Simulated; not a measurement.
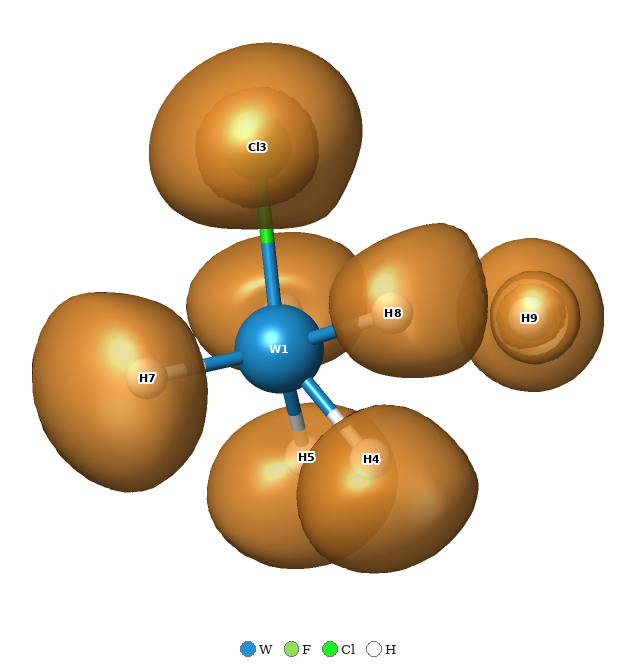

The picture shows: ClH₅W···HF. Isosurface of the ELF at 0.75 (orange), seen across its widest extent. Core shells and regions of very low density are left out.

Core potentials replace the inner electrons of W; not at a stationary point (largest force 0.5 eV/Å).

The calculation used RKS r2SCAN/def2-SVP.

Input file:

```
crystal:
  periodic: [false, false, false]
  atoms:
    - { symbol: W, position_ang: [0.0, 0.0, 0.0] }
    - { symbol: F, position_ang: [0.0, 0.0, 2.2] }
    - { symbol: Cl, position_ang: [2.39, 0.0, 0.0] }
    - { symbol: H, position_ang: [0.0, 1.72, 0.0] }
    - { symbol: H, position_ang: [-1.72, 0.0, 0.0] }
    - { symbol: H, position_ang: [0.0, -1.72, 0.0] }
    - { symbol: H, position_ang: [0.0, 0.0, -1.72] }
    - { symbol: H, position_ang: [1.3275, 1.3829, 0.637] }
    - { symbol: H, position_ang: [0.9769, 1.0177, 1.6302] }
basis:
  gaussian: { orbitals: def2-SVP }
hamiltonian:
  xc: r2scan
relax:
  f_tol: 0.15
  max_steps: 25
  restrain:
    - { distance: [0, 7], at: 1.72, k: 30.0 }
    - { distance: [8, 1], at: 0.92, k: 30.0 }
    - { distance: [0, 1], at: 3.05, k: 30.0 }
    - { distance: [8, 7], at: 1.86, k: 30.0 }
output:
  orbitals: {}
```

Run with:

```sh
dft run input.yaml --threads 2 --pin off --max-ram 3072MiB --backend cpu --events-out ev --progress --plain --runs-dir out
```

The fields are those of the run's last geometry, not of the input's.

**What do the ELF domains correspond to?**

The ELF exceeds this value in five regions around hydrogen nuclei, one region wrapped around Cl (its valence shell) and one joined region spread over several atoms (F, H), in which their bonds and any lone pairs are merged.

Values along some short contacts:
W1···F2 (3.04 Å): the ELF dips to about 0 between them. W–Cl (2.33 Å): the ELF peaks at about 0.85 in the valence shell of Cl, 0.8 Å from its nucleus, and is about 0.35 at the midpoint.

Timing: the r2SCAN/def2-SVP relaxation behind this (9 atoms in its input) took 51 s on 2 threads of Arm Neoverse V2, with a peak memory of 0.16 GiB. The host was shared with other jobs. The program was a development build.
